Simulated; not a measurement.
## Electronic structure of CH$_{5}$B···C$_{2}$H$_{6}$ in real space

Input file:

```
crystal:
  periodic: [false, false, false]
  atoms:
    - {symbol: B, position_ang: [-0.816292, 1.495744, -0.566693]}
    - {symbol: C, position_ang: [0.927077, -0.373169, 1.190241]}
    - {symbol: C, position_ang: [0.101125, -1.645848, 1.157929]}
    - {symbol: H, position_ang: [-1.768863, 1.075455, 0.028235]}
    - {symbol: H, position_ang: [-0.296514, 2.497226, -0.161587]}
    - {symbol: H, position_ang: [1.511721, -0.248427, 0.276135]}
    - {symbol: C, position_ang: [-0.357062, 0.839981, -1.894435]}
    - {symbol: H, position_ang: [0.291912, 0.512364, 1.309821]}
    - {symbol: H, position_ang: [1.626646, -0.367572, 2.029715]}
    - {symbol: H, position_ang: [0.736414, -2.528377, 1.051438]}
    - {symbol: H, position_ang: [-0.480001, -1.766104, 2.075080]}
    - {symbol: H, position_ang: [-0.602948, -1.643261, 0.322565]}
    - {symbol: H, position_ang: [-0.969847, 1.346621, -2.660699]}
    - {symbol: H, position_ang: [-0.585308, -0.223490, -1.988328]}
    - {symbol: H, position_ang: [0.682138, 1.028857, -2.169518]}
basis:
  gaussian: {orbitals: def2-TZVPP}
hamiltonian: {xc: pbe0, dispersion: d4}
output: {orbitals: {seedname: orbitals}}
```

Command:

```sh
dft run in.yaml --threads 4 --pin off --events-out ev --progress --plain --max-ram 9574MiB
```

The product side of a reaction path; geometry: PBE0-D4/def2-TZVP.

All numbers below come from an electronic-structure code, RKS PBE0-D4/def2-TZVPP.

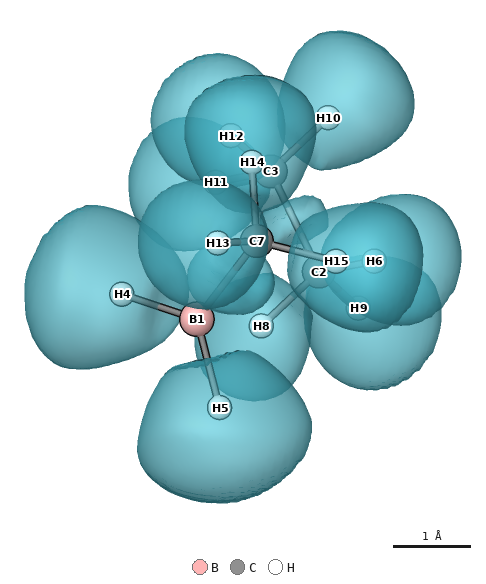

Figure 1. Isosurface of the ELF at 0.8 (cyan), seen at an oblique angle. Only the valence region is drawn (cores and ρ < 0.01 e/Å³ removed).

Q: Describe the localisation domains.

A: At this value the surface marks out one region between bonded B–C atoms (shared pairs), one region between bonded C–C atoms (shared pairs) and eleven regions around hydrogen nuclei. Profiles from the grid: B1···H8 (2.39 Å): the ELF climbs to about 1 towards the hydrogen, whose own shell it is. C–C (1.52 Å): the ELF peaks at about 0.95 between the atoms; a shared electron pair.

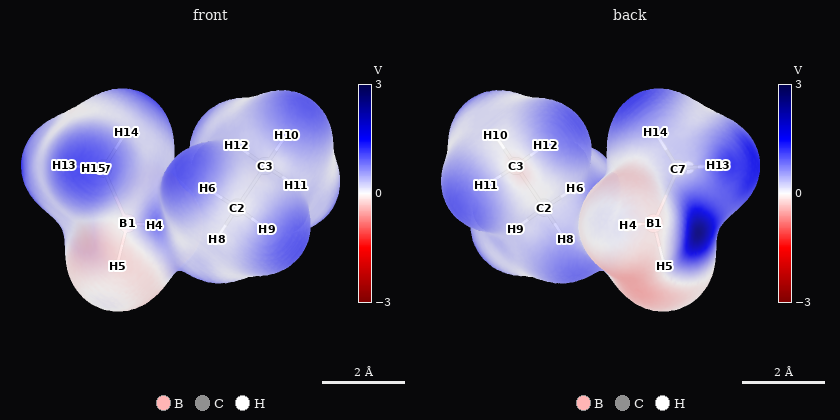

Figure 2. The electrostatic potential painted on the density surface at 0.004 e/bohr³, seen from the front and from behind; red is negative and blue positive.

Q: Describe the electrostatic potential map.

A: The most negative region (about −0.5 V) lies over H4, the most positive (about +2.0 V) over B1.

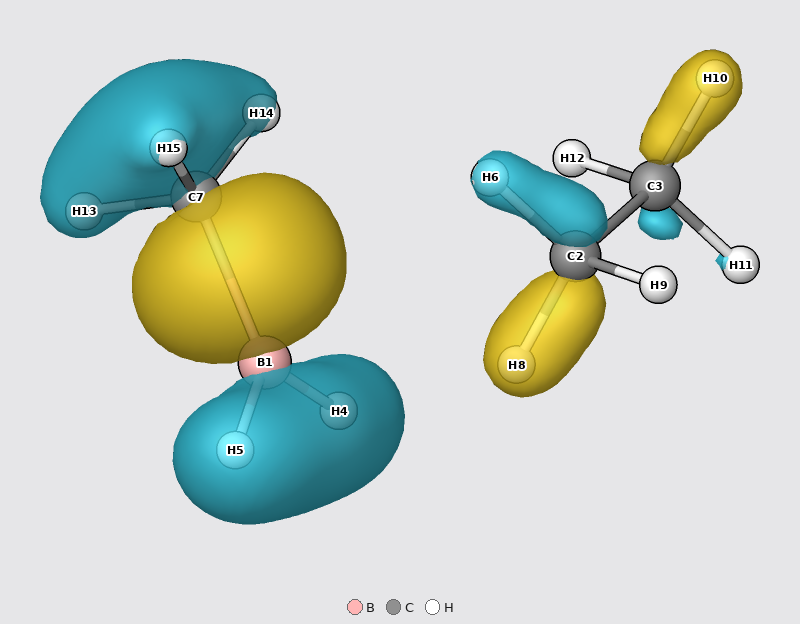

Figure 3. The HOMO−1 at ±0.15 Å⁻³ᐟ² (yellow and cyan are the two phases), seen at an oblique angle.

Q: Describe this orbital and give its energy.

A: By Hirshfeld shares it lies mainly on C7 (about 35 %), B1 (about 30 %), H4 (about 10 %) and H5 (about 10 %). Its energy is −9.35 eV.

The PBE0-D4/def2-TZVPP run behind this (15 atoms in its input) took 2.5 s on 4 threads of Arm Neoverse V1. The host was shared, so the time is rough. The program was a development build.
